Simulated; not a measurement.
# Gate voltage at the highest density: 2H-WTe2 monolayer

A layer charged from one gate needs a voltage that grows with the carrier density; the slope is e over the total capacitance.

Set-up. Plane waves with PAW datasets (the program's set soft_2), PBE-D3(BJ); isolated slab, charged sheet 5 Å from the outer atoms behind model barriers, atoms held, Fermi-Dirac smearing of 0.02585 eV. The voltage is that of the gate against the layer's Fermi level, from the uncharged case, which has a gap of 1.20 eV.

```tsv
run	added electrons (10¹³ per cm²)	gate voltage (V)
run 1	−1.00	−1.29
run 2	−2.00	−1.99
run 3	−4.00	−3.40
run 4	−7.00	−5.53
run 5	−11.00	?
```

**Question.** What value belongs in the row marked “?”, and how far can the other rows tell?

A least-squares line through the 4 rows shown has slope 0.7069 and intercept −0.5784; no row lies more than 0.01 V off it. The capacitance is 1.602/0.7069 = 2.27 µF/cm², against 1.77 µF/cm² for plates 5 Å apart in vacuum; it is the larger, as where the added charge has its centre outside the outer atoms (not examined here). The intercept is mostly the shift of the Fermi level from inside the gap to the band edge. At −11.00 it gives 0.7069 × (−11.00) + (−0.5784) = −8.35 V, beyond the rows fitted. Rounding and scatter of the rows alone allow about ±0.015 V there.

The run itself gives −8.38 V: a miss of −0.03 V, or 0.4 % of the value. The capacitance falls a little towards the highest density.

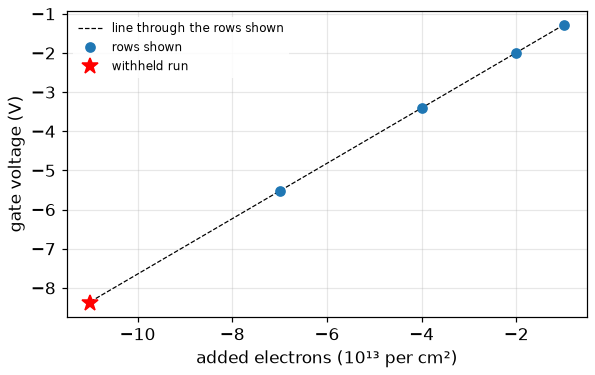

The fit and the withheld run.

Caveats: The gates are model sheets, not atoms, and low densities sample few k-points. Spin-orbit coupling is left out, which changes the bands of elements this heavy.

Wall times in the study that this comes from, which may hold more runs than are used here (PBE-D3(BJ), Te2W, 3 atoms, cutoff 420 eV), all on 4 threads of Arm Neoverse V1, shared host:

| run | charge | k-mesh | wall time |
| --- | --- | --- | --- |
| cell relaxation | 0 | 12×12×1 | 28 s |
| SCF, bands and DOS | 0 | 48×48×1 | 94 s |
| SCF | +0.010668 | 48×48×1 | 1.9 min |
| SCF | +0.021335 | 48×48×1 | 1.9 min |
| SCF | +0.042671 | 48×48×1 | 1.8 min |
| SCF | +0.074674 | 48×48×1 | 1.7 min |
| SCF | +0.117345 | 48×48×1 | 1.7 min |
| SCF, bands and DOS | -0.021335 | 48×48×1 | 1.9 min |
| SCF, bands and DOS | -0.064006 | 48×48×1 | 1.9 min |

[Logs are printed without paths, hosts, clocks, repeated set-up lines and the standing remarks that a program may print on its own settings, such as how far it seeks lower states.]
